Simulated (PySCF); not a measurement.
# C5H6ClFO (SMILES C=C(F)COC(=C)Cl): what the fields show

The calculation's input:

```
{"job": {"xc": "WP04", "basis": "pcSseg-1", "solvent": "tetrahydrofuran", "kind": "nmr", "pop": true}, "charge": 0, "multiplicity": 1}
C     -1.646922     0.161833    -0.986853
C     -1.591897     0.380650     0.310703
F     -2.551840     1.110357     0.924705
C     -0.561805    -0.093469     1.300000
O      0.536192    -0.746687     0.708325
C      1.410816    -0.056062    -0.048575
C      2.294242    -0.660808    -0.827876
Cl     1.378444     1.679838     0.065106
H     -0.893863    -0.423433    -1.479260
H     -2.444764     0.565649    -1.582764
H     -1.011909    -0.840386     1.963236
H     -0.240314     0.760894     1.912066
H      2.302733    -1.732355    -0.893104
H      3.020207    -0.106494    -1.387875
```

Command:

```sh
OMP_NUM_THREADS=1 python ens_run.py task.json out
```

Geometry: GFN2-xTB.

Level of theory: WP04/pcSseg-1, SCF density, in a tetrahydrofuran solvent model, non-relativistic in PySCF.

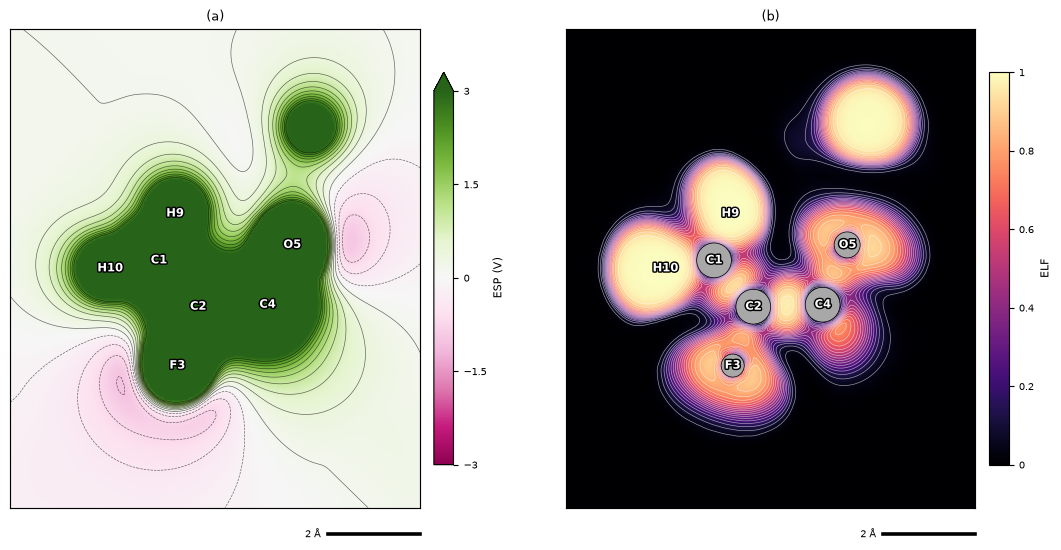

Figure 1. (a) molecular electrostatic potential; (b) electron localisation function on the plane of atoms C1, C2 and F3. Grey discs cover the atomic cores in the ELF map.

### What does the map show?

The section cuts through C, F, O and H sites. C–C (1.32 Å): the ELF peaks at about 0.95 between the atoms (a multiple bond). C–F (1.35 Å): the ELF peaks at about 0.85 between the atoms: a polar covalent bond. C–H (1.07 Å): the ELF climbs to about 1 towards the hydrogen, as it does in any bond to H: a covalent bond by its length. C–O (1.41 Å): the ELF peaks at about 0.90 between the atoms; a shared but strongly polarised pair. C–C (1.50 Å): the ELF peaks at about 0.95 between the atoms, as expected for a shared electron pair. The ELF also peaks beside F3 and O5, away from the bonds: lone-pair regions. In this plane, outside the dense part of the molecule, the potential is most negative (−1.0 V) near F3.

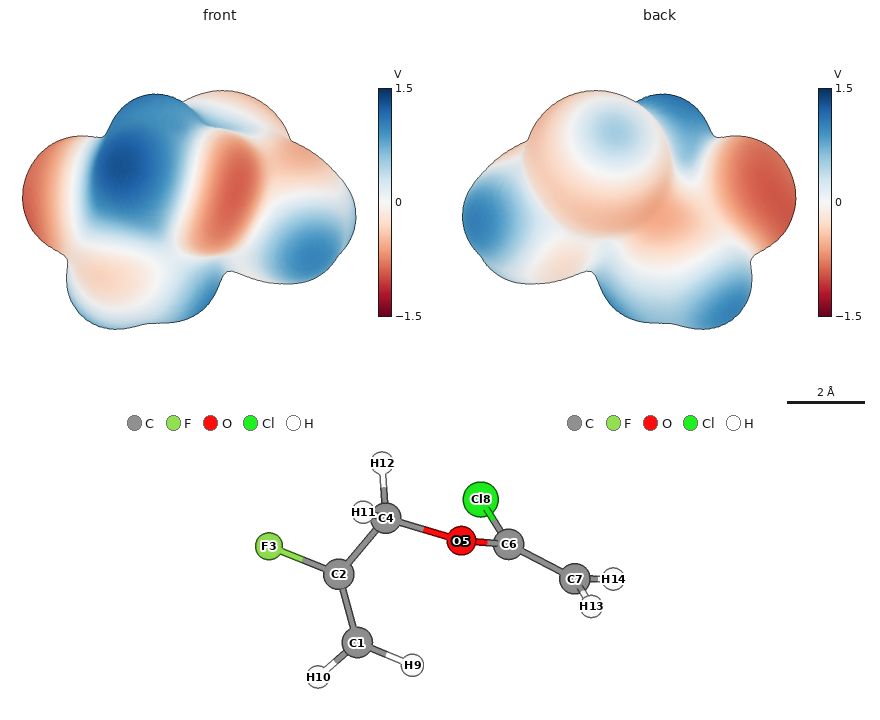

Figure 2. The electrostatic potential painted on the density surface at 0.002 e/bohr³, seen from the front and from behind; red is negative and blue positive. The bare structure is drawn below in the same view.

### Which sites attract a positive test charge, and which a negative one?

A positive charge is drawn to the negative regions and a negative charge to the positive ones. The most negative region (about −0.9 V) lies over F3 and O5, the most positive (about +1.3 V) over H11. Cl8 shows a σ-hole: about +0.5 V at the tip opposite its bond, against about −0.1 V on its flanks.

### How polar is the molecule by this calculation?

Its dipole moment is 1.16 D.

Timing: the WP04/pcSseg-1 NMR shielding run behind this (14 atoms in its input) needed 26 s of wall time on one thread of AMD EPYC 7B13, with a peak memory of 0.89 GiB. The host was shared with other jobs.
